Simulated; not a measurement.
# Te vacancy in CdTe: how the atoms around it move

A Te vacancy in CdTe, a crystal with space group F4̄3m: charge state +1, in a supercell of 23 atoms whose total spin moment was set to 1 μB. The atoms were relaxed with r²SCAN.

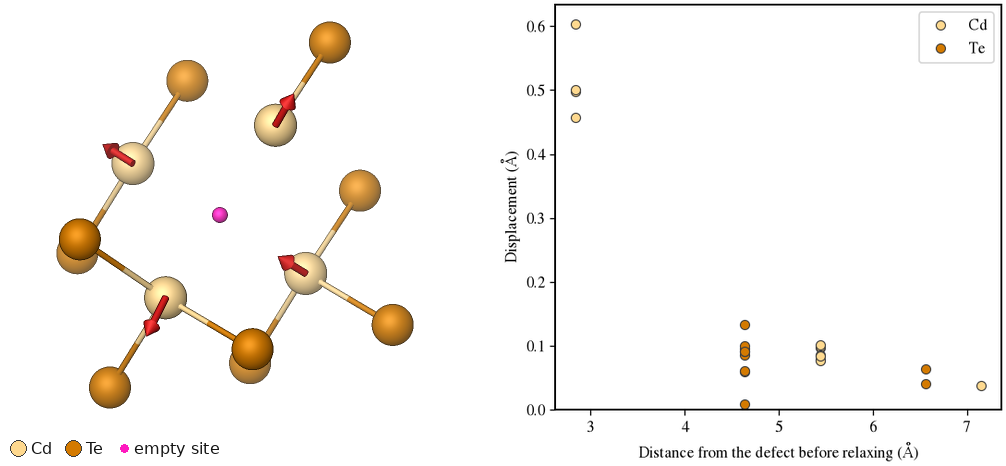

Left: the surroundings of the defect before relaxing, with arrows 2 times as long as the displacements. Right: how far each atom moves.

The nearest neighbours of the empty site are four Cd. Some of them move toward it and others away: Cd from 2.84 Å to 2.38–3.44 Å. The largest displacement is 0.60 Å; beyond 4.6 Å, half the shortest distance between a defect and its periodic image, no atom moves by more than 0.11 Å.

Cost of the run (relaxation of atoms, r2SCAN, spin-polarised, Cd12Te11, 23 atoms, charge +1, k-mesh 2×2×2, cutoff 500 eV): 17 min of wall time on 4 threads of Arm Neoverse V2, shared host.
